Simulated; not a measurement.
**Simulated STM of O2 on 2H-MoS2, top site**

Aim: Tersoff-Hamann images and vacuum spectra of O2 on 2H-MoS2, top site.

Method: plane-wave DFT, PBE-D3(BJ), built-in PAW, in the first sound run; inputs show where later runs differ.

### 1. The starting structure

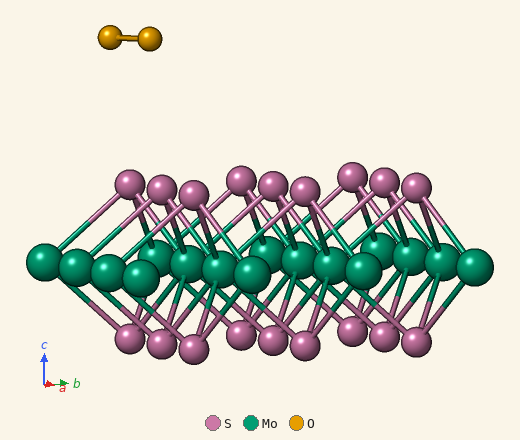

Start, viewed from the side, with the c axis up; sulfur pink, molybdenum teal, oxygen orange. Bonds to atoms that aren't drawn are left out. Some periodic images of atoms are drawn too.

The cell holds 29 atoms: 18 S, 9 Mo and 2 O. Its edges and angles: a = 9.540 Å, b = 9.540 Å, c = 23.363 Å, α = 90.0°, β = 90.0°, γ = 120.0°. Vacuum lies along c.

### 2. Relaxation

The structure is relaxed first, because levels and dipoles at a surface follow the positions of the outer atoms.

File input.yaml:

```yaml
crystal:
  lattice:
    - [9.54, 0.0, 0.0]
    - [-4.77, 8.2618823521, 0.0]
    - [0.0, 0.0, 23.3625977373]
  atoms:
    - { symbol: S, position: [0.11111111, 0.22222222, 0.3638294035] }
    - { symbol: S, position: [0.11111111, 0.55555556, 0.3638294035] }
    - { symbol: S, position: [0.11111111, 0.88888889, 0.3638294035] }
    - { symbol: S, position: [0.44444444, 0.22222222, 0.3638294035] }
    - { symbol: S, position: [0.44444444, 0.55555556, 0.3638294035] }
    - { symbol: S, position: [0.44444444, 0.88888889, 0.3638294035] }
    - { symbol: S, position: [0.77777778, 0.22222222, 0.3638294035] }
    - { symbol: S, position: [0.77777778, 0.55555556, 0.3638294035] }
    - { symbol: S, position: [0.77777778, 0.88888889, 0.3638294035] }
    - { symbol: Mo, position: [0.0, 0.0, 0.4336546382] }
    - { symbol: Mo, position: [0.0, 0.33333333, 0.4336546382] }
    - { symbol: Mo, position: [0.0, 0.66666667, 0.4336546382] }
    - { symbol: Mo, position: [0.33333333, 0.0, 0.4336546382] }
    - { symbol: Mo, position: [0.33333333, 0.33333333, 0.4336546382] }
    - { symbol: Mo, position: [0.33333333, 0.66666667, 0.4336546382] }
    - { symbol: Mo, position: [0.66666667, 0.0, 0.4336546382] }
    - { symbol: Mo, position: [0.66666667, 0.33333333, 0.4336546382] }
    - { symbol: Mo, position: [0.66666667, 0.66666667, 0.4336546382] }
    - { symbol: S, position: [0.11111111, 0.22222222, 0.5034798728] }
    - { symbol: S, position: [0.11111111, 0.55555556, 0.5034798728] }
    - { symbol: S, position: [0.11111111, 0.88888889, 0.5034798728] }
    - { symbol: S, position: [0.44444444, 0.22222222, 0.5034798728] }
    - { symbol: S, position: [0.44444444, 0.55555556, 0.5034798728] }
    - { symbol: S, position: [0.44444444, 0.88888889, 0.5034798728] }
    - { symbol: S, position: [0.77777778, 0.22222222, 0.5034798728] }
    - { symbol: S, position: [0.77777778, 0.55555556, 0.5034798728] }
    - { symbol: S, position: [0.77777778, 0.88888889, 0.5034798728] }
    - { symbol: O, position: [0.1865149929, 0.2599241631, 0.6361705965], spin: 1.0 }
    - { symbol: O, position: [0.0357072294, 0.1845202813, 0.6361705965] }
magnetization:
  spin_polarized: true
kpoints:
  mp_grid: { grid: [4, 4, 1] }
hamiltonian:
  xc: pbe
  dispersion: d3bj
scf:
  occupations: { method: fermi_dirac, width: 0.05 }
  convergence: { dr2_threshold: 1.0e-08 }
efield:
  axis: 3
  dipole_correction: true
  ramp_position: 0.97
  ramp_width: 0.06
relax:
  f_tol: 0.015
  max_steps: 90
  constraints: [{ sites: [0] }]
output:
  write_potential: true
  write_density: true
  volumetric_format: npy
```

The run is started by

```console
dft run input.yaml --threads 4 --pin off --max-ram 12288MiB --backend cpu --events-out ev --progress --plain --runs-dir out
```

Numbers of over 12 decimals in the logs are rounded to 6 here.

What it wrote:

```text
Engine: dft, aarch64-unknown-linux-gnu
Pseudopotentials: kind: paw
Pseudopotential: S, paw, valence charge 6, recommended cutoff 420 eV (normal), S.paw
Pseudopotential: Mo, paw, valence charge 14, recommended cutoff 420 eV (normal), Mo.paw
Pseudopotential: O, paw, valence charge 6, recommended cutoff 420 eV (normal), O.paw
Functional definition: PBE
  parameter kappa = 0.804
  parameter beta = 0.066725
  exchange = pbe_x(kappa = kappa, mu = beta*pi^2/3)
  correlation = pbe_c(beta = beta)
Crystal: 29 atoms, lattice volume = 1841.402 Å³
Basis set: ecut = 420 eV, 35983 PW (Γ), exchange–correlation on 128×128×320 points (8 copies of the dense FFT grid, shifted against one another)
Bands: 153, of which v1, the nominal top of the filled ones, is band 123 counted from 1 (122 counted from 0)
Symmetry: 2 space group operations
k-points: 7 of 16 (time reversal used)
Non-local potential: S, projectors of the file, l = 0: 2, l = 1: 2, l = 2: 2
Non-local potential: Mo, projectors of the file, l = 0: 3, l = 1: 2, l = 2: 2, l = 3: 1
Non-local potential: O, projectors of the file, l = 0: 2, l = 1: 2, l = 2: 1
PAW form: soft (Blöchl's): semilocal exchange-correlation on the pseudo side does not see the compensation charge
PAW one-centre angular grid: S, 110 points (default); XC on 64 Gauss nodes
PAW one-centre angular grid: Mo, 590 points (default); XC on 64 Gauss nodes
PAW one-centre angular grid: O, 110 points (default); XC on 64 Gauss nodes
Starting moments: Σ|m| = 1 μB on 1 of 29 sites
Initial wavefunctions: pseudopotential atomic-orbital guess
Functional: x = pbe(κ = 0.804, μ = 0.219515), c = pbe(β = 0.066725)
SCF iter   1: F=—  HF=-62016.477115 eV  |F-HF|=—  |Δ(HF+E_count)|=         —  Δρ=2.63e-2 (↑2.63e-2 ↓2.46e-2)  dr2=6.81e1  dr2_m=1.10e0  M=1.979 μB ∫|m|=1.990 μB  β_m=0.31  ethr=3.10e-3  p=0.000 e·Å  D=5.90e-7 V/Å  ΔV_dip=-0.00 eV  dr2_dipole=3.44e-4  V_vac-E_F(+/−)=5.79/5.79 eV  ⟨swp⟩=7.7  Hψ=9614  notcnv=0
Mixer restart at iter 1: flushing history
efield: sawtooth ramp at fractional position 0.9700 (set: `efield.ramp_position`, or a place that a band, a saddle search or an elastic batch's reference lends), width 0.0600; the density the first Hamiltonian is built on has a dipole p = 0.000 e·Å; the dipole correction subtracts the counter field D = 5.90e-7 V/Å, which shifts the + side's vacuum level by -0.00 eV against the − side's; the planar-averaged density in the ramp window peaks in size at 1.8e-6 e/Å³
preconditioner: auto → Resta (q_TF=auto, 1.951 Å⁻¹)  ε∞=2.8  [insulator: Δε(μ)=0.326 eV  Ē_g=8.398 eV  σ=0.050 eV  W_gap=0.90  n_scr=212 (ndim 8)  ℏωp=11.3 eV  f_vac=0.676  D(μ)=0.80/eV (n_scr^D=2)  ε∞_Penn≈2.8  vacuum switching on, ρ_ref=5.1e-3 e/Å³]
spin=Collinear: Resta preconditioning applied to the charge; magnetization (m = ρ↑ − ρ↓) channel mixes plain (no charge-response kernel on spin).
SCF iter   2: F=—  HF=-62004.089716 eV  |F-HF|=—  |Δ(HF+E_count)|=    1.24e1  Δρ=1.11e-2 (↑1.11e-2 ↓9.96e-3)  dr2=9.19e0  dr2_m=6.58e-1  M=2.000 μB ∫|m|=2.018 μB  β_m=0.51  ethr=3.10e-3  p=-0.013 e·Å  D=-1.23e-3 V/Å  ΔV_dip=0.03 eV  dr2_dipole=1.05e-3  V_vac-E_F(+/−)=5.79/5.76 eV  ⟨swp⟩=3.0  Hψ=4510  notcnv=0  defer=274  κ⁻¹=1.0e0(r=1)
density mixer auto → broyden: gapped, with many states about μ (density of states about μ 0.35 of a free-electron gas's, 212 screened modes)
SCF iter   3: F=—  HF=-62003.154085 eV  |F-HF|=—  |Δ(HF+E_count)|=   9.36e-1  Δρ=7.70e-3 (↑7.70e-3 ↓7.19e-3)  dr2=3.01e0  dr2_m=2.44e-1  M=2.000 μB ∫|m|=2.031 μB  β_m=1.00  ethr=3.10e-3  p=0.004 e·Å  D=4.11e-4 V/Å  ΔV_dip=-0.01 eV  dr2_dipole=2.60e-8  V_vac-E_F(+/−)=5.73/5.74 eV  ⟨swp⟩=3.9  Hψ=2951  notcnv=0  defer=90  κ⁻¹=1.7e-2(r=2)
SCF iter   4: F=—  HF=-62002.891302 eV  |F-HF|=—  |Δ(HF+E_count)|=   2.63e-1  Δρ=2.49e-3 (↑2.30e-3 ↓2.49e-3)  dr2=2.76e-1  dr2_m=1.86e-3  M=2.000 μB ∫|m|=2.054 μB  β_m=1.00  ethr=1.22e-3  p=0.009 e·Å  D=8.80e-4 V/Å  ΔV_dip=-0.02 eV  dr2_dipole=2.88e-4  V_vac-E_F(+/−)=5.46/5.48 eV  ⟨swp⟩=3.0  Hψ=3764  notcnv=0  defer=90  κ⁻¹=7.0e-4(r=3)
SCF iter   5: F=—  HF=-62002.974121 eV  |F-HF|=—  |Δ(HF+E_count)|=         —  Δρ=1.40e-3 (↑1.32e-3 ↓1.40e-3)  dr2=9.44e-2  dr2_m=1.34e-3  M=2.000 μB ∫|m|=2.054 μB  β_m=1.00  ethr=1.12e-4  p=0.022 e·Å  D=2.15e-3 V/Å  ΔV_dip=-0.05 eV  dr2_dipole=4.64e-4  V_vac-E_F(+/−)=5.42/5.47 eV  ⟨swp⟩=2.1  Hψ=3852  notcnv=0  defer=246  κ⁻¹=7.0e-4(r=3)
SCF iter   6: F=—  HF=-62002.970836 eV  |F-HF|=—  |Δ(HF+E_count)|=   3.29e-3  Δρ=7.61e-4 (↑7.61e-4 ↓7.28e-4)  dr2=2.55e-2  dr2_m=8.37e-5  M=2.000 μB ∫|m|=2.054 μB  β_m=1.00  ethr=3.84e-5  p=0.015 e·Å  D=1.45e-3 V/Å  ΔV_dip=-0.03 eV  dr2_dipole=2.17e-8  V_vac-E_F(+/−)=5.43/5.47 eV  ⟨swp⟩=2.0  Hψ=3285  notcnv=0  defer=246  κ⁻¹=1.0e-4(r=4)
SCF iter   7: F=—  HF=-62002.968717 eV  |F-HF|=—  |Δ(HF+E_count)|=   2.12e-3  Δρ=3.42e-4 (↑3.14e-4 ↓3.42e-4)  dr2=8.99e-3  dr2_m=1.03e-4  M=2.000 μB ∫|m|=2.055 μB  β_m=1.00  ethr=1.04e-5  p=0.015 e·Å  D=1.45e-3 V/Å  ΔV_dip=-0.03 eV  dr2_dipole=3.99e-6  V_vac-E_F(+/−)=5.43/5.47 eV  ⟨swp⟩=2.0  Hψ=3374  notcnv=0  defer=232  κ⁻¹=7.2e-5(r=5)
SCF iter   8: F=—  HF=-62002.968255 eV  |F-HF|=—  |Δ(HF+E_count)|=   4.63e-4  Δρ=1.42e-4 (↑1.39e-4 ↓1.42e-4)  dr2=1.79e-3  dr2_m=1.54e-5  M=2.000 μB ∫|m|=2.055 μB  β_m=1.00  ethr=3.66e-6  p=0.013 e·Å  D=1.30e-3 V/Å  ΔV_dip=-0.03 eV  dr2_dipole=1.34e-7  V_vac-E_F(+/−)=5.42/5.45 eV  ⟨swp⟩=2.0  Hψ=3283  notcnv=0  defer=254  κ⁻¹=1.5e-5(r=6)
SCF iter   9: F=—  HF=-62002.968405 eV  |F-HF|=—  |Δ(HF+E_count)|=   1.50e-4  Δρ=8.43e-5 (↑8.43e-5 ↓8.13e-5)  dr2=3.51e-4  dr2_m=2.43e-6  M=2.000 μB ∫|m|=2.054 μB  β_m=1.00  ethr=7.30e-7  p=0.013 e·Å  D=1.25e-3 V/Å  ΔV_dip=-0.03 eV  dr2_dipole=3.09e-7  V_vac-E_F(+/−)=5.41/5.44 eV  ⟨swp⟩=2.0  Hψ=3341  notcnv=0  defer=254  κ⁻¹=7.5e-7(r=7)
SCF iter  10: F=—  HF=-62002.968473 eV  |F-HF|=—  |Δ(HF+E_count)|=   6.80e-5  Δρ=5.69e-5 (↑4.79e-5 ↓5.69e-5)  dr2=1.77e-4  dr2_m=4.41e-6  M=2.000 μB ∫|m|=2.054 μB  β_m=1.00  ethr=1.43e-7  p=0.013 e·Å  D=1.28e-3 V/Å  ΔV_dip=-0.03 eV  dr2_dipole=1.91e-6  V_vac-E_F(+/−)=5.41/5.44 eV  ⟨swp⟩=2.0  Hψ=3217  notcnv=0  defer=254  κ⁻¹=7.5e-7(r=8)
SCF iter  11: F=—  HF=-62002.968533 eV  |F-HF|=—  |Δ(HF+E_count)|=   6.00e-5  Δρ=3.82e-5 (↑1.41e-5 ↓3.82e-5)  dr2=5.29e-5  dr2_m=5.49e-6  M=2.000 μB ∫|m|=2.054 μB  β_m=1.00  ethr=7.21e-8  p=0.012 e·Å  D=1.19e-3 V/Å  ΔV_dip=-0.03 eV  dr2_dipole=6.27e-8  V_vac-E_F(+/−)=5.40/5.43 eV  ⟨swp⟩=2.0  Hψ=3308  notcnv=0  defer=254  κ⁻¹=2.6e-6(r=8)
[...]
SCF 6 converged in 9 iterations: F = -62003.856968 eV  dr2 = 2.93e-9
relax step   6: F+E_penalty+E_count = -62003.85696837 eV  Δ(F+E_penalty+E_count) = -3.204e-5 eV  max|allowed force component| = 3.209e-3 eV/Å  Δτ_max = 0.0127 Å  (9 SCF iters, accepted)
NSCF: frozen V_eff on 7 k-points
the band table was solved once a step of the walk had ended and its energy, with any forces and stress, was formed, with the checks that follow a solve (10603 applications of the Hamiltonian). They found nothing against the state; the energy, forces and stress were not computed again (output.eigenvalues in the input reference)
WARN: The output density's exchange-correlation potential varies sharply where the density is thin. Do not read a vacuum level from v_tot or v_xc, or from such a field of the output density. On a cell that repeats whose density bears no net charge and no dipole along the vacuum's axis use v_es (v_loc + v_h of the components); under efield.dipole_correction with no amplitude use v_es + v_field, which holds any externa [...]
SCF converged after 9 iterations
Stability not checked: this state was not tested for a lower state beside it, because the mixer in use, unlike msr1, does not test its closes by its own steps (another_mixer; see scf.mixing.algorithm and scf.lower_state_search)
Magnetization: 2.0000 μB (124.0000 up, 122.0000 down)
Absolute magnetization: 2.0516 μB (∫|ρ↑−ρ↓|, with the PAW one-centre terms)
Spin contamination: 0.0046 ħ² per cell (⟨S²⟩ above its minimum at these occupations)
Per-site moments (μB) at R_I (Å): [(-4.704096934096147e-5, 0.993880), (2.28799990381436e-5, 0.993275), (2.2879999038106544e-5, 0.993275), (2.6367139098085477e-5, 0.993267), (2.636713909803024e-5, 0.993267), (1.8922517402142349e-6, 0.993462), (1.8004829355565075e-5, 0.993250), (2.015333031800457e-5, 0.993425), (1.8004829355475767e-5, 0.993250), (9.610410345784812e-5, 0.992490), (9.610410345796102e-5, 0.992490), (-1.54 [...]
Free energy (F): -62003.856968 eV
Harris-Foulkes:  -62003.856968 eV  (|F-HF|=2.84e-9)
Internal energy: -62003.856965 eV  (E = F + TS)
E sigma→0 (E₀):  -62003.856966 eV
Entropy (-TS):   -0.000004 eV (-0.000 meV/atom)
Fermi energy:    -0.976114 eV
Dipole field:    D = 0.000579 V/Å  (p = 0.005895 e·Å, saw-weighted, corrected)
Work function:   Φ+ = 5.3072 eV   Φ− = 5.3208 eV
Levels:          The Fermi level and band energies are counted from a zero that moves with the ramp; work functions are not
--- Per-component energies (eV) ---
  E_band       = -4311.822269
  E_kinetic    = 6239.468728
  E_local      = -180876.575267  (includes V_loc(G=0)·N_el)
  E_nonlocal   = 1889.725577
  E_hartree    = 86854.273111
  E_xc         = -3546.962194
  E_vxc        = -3823.318809  (∫ρ·V_xc dr)
  E_paw        = -39928.395840  (= ΣΔE_a)
  E_vpaw       = -1449.873839  (= ΣTr[D̂ρ^β])
  E_aug_tail   = 0.005082  (compensation charges beyond the density's cutoff)
  E_efield     = 0.000002  (sawtooth field / dipole correction)
  E_vefield    = 0.196051  (∫n·V_field dr)
  E_ewald      = 67373.188325
  E_disp       = -8.584488  (pairwise vdW)
  E_smearing   = -0.000004  (= −TS)
  E_closure    = -0.000000  (closes the sum)
  Σ components = -62003.856968   (vs F -62003.856968, Δ=0.00e0)
--- Forces (eV/Å), atoms counted from 1 ---
  atom   1  S     -0.00004810    -0.00002777     0.00668252
  atom   2  S      0.00014884    -0.00033435    -0.00024710
  atom   3  S     -0.00021513     0.00029608    -0.00024710
  atom   4  S     -0.00035210     0.00005112    -0.00020969
  atom   5  S     -0.00013178    -0.00033048    -0.00020969
  atom   6  S     -0.00002344    -0.00001353     0.00020139
  atom   7  S      0.00038334     0.00006042    -0.00029042
  atom   8  S      0.00000630     0.00000364    -0.00009008
  atom   9  S      0.00024399     0.00030177    -0.00029042
  atom  10  Mo     0.00000435     0.00122971    -0.00029193
  atom  11  Mo     0.00106713    -0.00061108    -0.00029193
  atom  12  Mo     0.00046547     0.00026874     0.00011645
  atom  13  Mo    -0.00011408     0.00005039    -0.00006969
  atom  14  Mo    -0.00104476    -0.00060319    -0.00032962
  atom  15  Mo    -0.00001340    -0.00012399    -0.00006969
  atom  16  Mo     0.00013126     0.00007579    -0.00001464
  atom  17  Mo    -0.00001896    -0.00054713    -0.00000623
  atom  18  Mo    -0.00048331     0.00025715    -0.00000623
  atom  19  S      0.00001524     0.00000880    -0.00207134
  atom  20  S     -0.00006784     0.00011264    -0.00018863
  atom  21  S      0.00006363    -0.00011507    -0.00018863
  atom  22  S      0.00015287    -0.00006898    -0.00013533
  atom  23  S      0.00001670     0.00016689    -0.00013533
  atom  24  S     -0.00002201    -0.00001271    -0.00081553
  atom  25  S     -0.00016091    -0.00004977    -0.00024188
  atom  26  S      0.00000628     0.00000363    -0.00054064
  atom  27  S     -0.00012355    -0.00011447    -0.00024188
  atom  28  O     -0.00306852    -0.00177161     0.00041470
  atom  29  O      0.00320941     0.00185295    -0.00018001
  max |Σ_I F_I| component: 2.70e-5 eV/Å
--- Band table (eV; the first three rows and the last of 14) ---
  k-point 0 ↑: bands = [... 119 lower, -2.5560, -2.5440, -1.6182, -1.6179, -1.5905, 0.0645, 0.0645, 0.6221, ... 26 higher]
  k-point 1 ↑: bands = [... 119 lower, -2.3455, -2.3139, -1.8116, -1.8113, -1.6430, 0.3104, 0.3107, 0.4568, ... 26 higher]
  k-point 2 ↑: bands = [... 119 lower, -2.1003, -2.0992, -2.0985, -1.8806, -1.8785, 0.3513, 0.3524, 0.6199, ... 26 higher]
  k-point 6 ↓: bands = [... 119 lower, -2.0990, -1.8807, -1.8780, -0.3057, -0.2894, 0.3504, 0.3538, 0.6200, ... 26 higher]
--- Relaxed structure (6 steps of the walk, 6 accepted, 0 SCFs on fresh bases) ---
  F+E_penalty+E_count = -62003.85696837 eV   max|allowed force component| = 3.209e-3 eV/Å
  atoms:
    - { symbol: S, position: [0.111111, 0.222222, 0.363829] }
    - { symbol: S, position: [0.111155, 0.555673, 0.363942] }
    - { symbol: S, position: [0.111155, 0.888815, 0.363942] }
    - { symbol: S, position: [0.444523, 0.222181, 0.363941] }
    - { symbol: S, position: [0.444523, 0.555676, 0.363941] }
    - { symbol: S, position: [0.444453, 0.888893, 0.363985] }
    - { symbol: S, position: [0.777655, 0.222174, 0.363942] }
    - { symbol: S, position: [0.777773, 0.555553, 0.363990] }
    - { symbol: S, position: [0.777655, 0.888815, 0.363942] }
    - { symbol: Mo, position: [-3.6108309406075556e-5, -5.876048585613623e-5, 0.430590] }
    - { symbol: Mo, position: [-3.6108309406091e-5, 0.333356, 0.430590] }
    - { symbol: Mo, position: [3.624695208481743e-6, 0.666668, 0.430698] }
    - { symbol: Mo, position: [0.333330, 1.7277574484005913e-5, 0.430692] }
    - { symbol: Mo, position: [0.333396, 0.333365, 0.430590] }
    - { symbol: Mo, position: [0.333330, 0.666646, 0.430692] }
    - { symbol: Mo, position: [0.666692, 1.2500959588737737e-5, 0.430697] }
    - { symbol: Mo, position: [0.666659, 0.333319, 0.430701] }
    - { symbol: Mo, position: [0.666659, 0.666674, 0.430701] }
    - { symbol: S, position: [0.111112, 0.222223, 0.497127] }
    - { symbol: S, position: [0.111071, 0.555435, 0.497401] }
    - { symbol: S, position: [0.111071, 0.888969, 0.497401] }
    - { symbol: S, position: [0.444361, 0.222265, 0.497410] }
    - { symbol: S, position: [0.444361, 0.555430, 0.497410] }
    - { symbol: S, position: [0.444446, 0.888890, 0.497417] }
    - { symbol: S, position: [0.777895, 0.222260, 0.497411] }
    - { symbol: S, position: [0.777773, 0.555553, 0.497426] }
    - { symbol: S, position: [0.777895, 0.888969, 0.497411] }
    - { symbol: O, position: [0.184488, 0.258911, 0.644394] }
    - { symbol: O, position: [0.037103, 0.185218, 0.645552] }
```

Elapsed: 14 min, on 4 threads of Arm Neoverse V2, shared host; peak memory 6.2 GiB.

Step by step:

```csv
step,energy less that of the first step (eV),largest force component (eV/Å)
1,0.0000,1.5356
2,-0.6234,0.8208
3,-0.8795,0.3365
4,-0.8872,0.2491
5,-0.8884,0.0162
6,-0.8884,0.0032
```

Forces are held to the 2 operations that the run works with; a distortion that breaks them can't arise in this run.

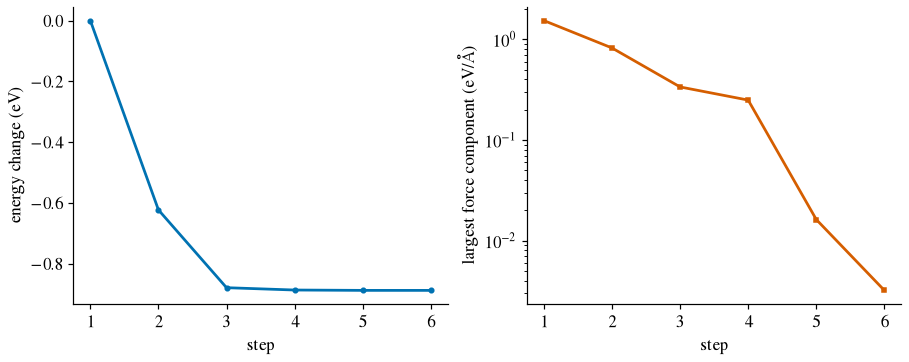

Energy and largest force along the relaxation.

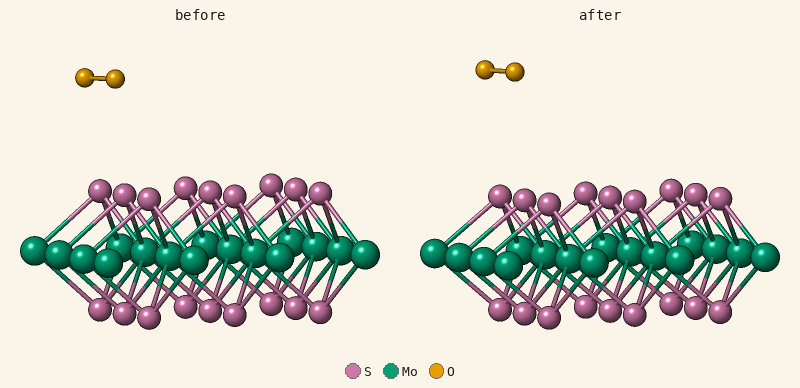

Before and after, at one scale. Bonds to atoms that aren't drawn are left out.

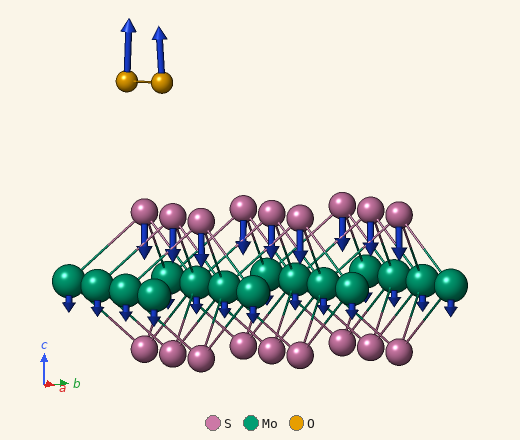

Displacements in the relaxation, exaggerated; the longest in the cell stands for 0.22 Å. Bonds to atoms that aren't drawn are left out. Some periodic images of atoms are drawn too.

The atoms that moved most (Å):

```csv
atom,dx,dy,dz,length
O29,0.010,0.006,0.219,0.219
O28,-0.015,-0.008,0.192,0.193
S19,0.000,0.000,-0.148,0.148
S20,0.000,-0.001,-0.142,0.142
S21,-0.001,0.001,-0.142,0.142
S23,0.000,-0.001,-0.142,0.142
S22,-0.001,0.000,-0.142,0.142
S27,0.001,0.001,-0.142,0.142
```

The relaxed structure:

```cif
data_structure
_symmetry_space_group_name_H-M 'P 1'
_symmetry_Int_Tables_number 1
_cell_length_a 9.5400
_cell_length_b 9.5400
_cell_length_c 23.3626
_cell_angle_alpha 90.000
_cell_angle_beta 90.000
_cell_angle_gamma 120.000
_cell_volume 1841.40
loop_
_atom_site_label
_atom_site_type_symbol
_atom_site_fract_x
_atom_site_fract_y
_atom_site_fract_z
_atom_site_occupancy
S1 S 0.11111 0.22222 0.36383 1
S2 S 0.11116 0.55567 0.36394 1
S3 S 0.11116 0.88882 0.36394 1
S4 S 0.44452 0.22218 0.36394 1
S5 S 0.44452 0.55568 0.36394 1
S6 S 0.44445 0.88889 0.36398 1
S7 S 0.77765 0.22217 0.36394 1
S8 S 0.77777 0.55555 0.36399 1
S9 S 0.77765 0.88881 0.36394 1
Mo10 Mo 0.99996 0.99994 0.43059 1
Mo11 Mo 0.99996 0.33336 0.43059 1
Mo12 Mo 0.00000 0.66667 0.43070 1
Mo13 Mo 0.33333 0.00002 0.43069 1
Mo14 Mo 0.33340 0.33336 0.43059 1
Mo15 Mo 0.33333 0.66665 0.43069 1
Mo16 Mo 0.66669 0.00001 0.43070 1
Mo17 Mo 0.66666 0.33332 0.43070 1
Mo18 Mo 0.66666 0.66667 0.43070 1
S19 S 0.11111 0.22222 0.49713 1
S20 S 0.11107 0.55544 0.49740 1
S21 S 0.11107 0.88897 0.49740 1
S22 S 0.44436 0.22226 0.49741 1
S23 S 0.44436 0.55543 0.49741 1
S24 S 0.44445 0.88889 0.49742 1
S25 S 0.77790 0.22226 0.49741 1
S26 S 0.77777 0.55555 0.49743 1
S27 S 0.77790 0.88897 0.49741 1
O28 O 0.18449 0.25891 0.64439 1
O29 O 0.03710 0.18522 0.64555 1
```

Numbers from this step:

```
total moment            : 2.000 μB
dipole along the normal : 0.005895 e·Å
```

[end of part 1 of 4]

[Logs are printed without paths, hosts, clocks, repeated set-up lines and the standing remarks that a program may print on its own settings, such as how far it seeks lower states.]

[Hosts, paths, dates, database ids (printed as entryN), source tags and the programs' standing remarks are cut or masked in the printed files.]
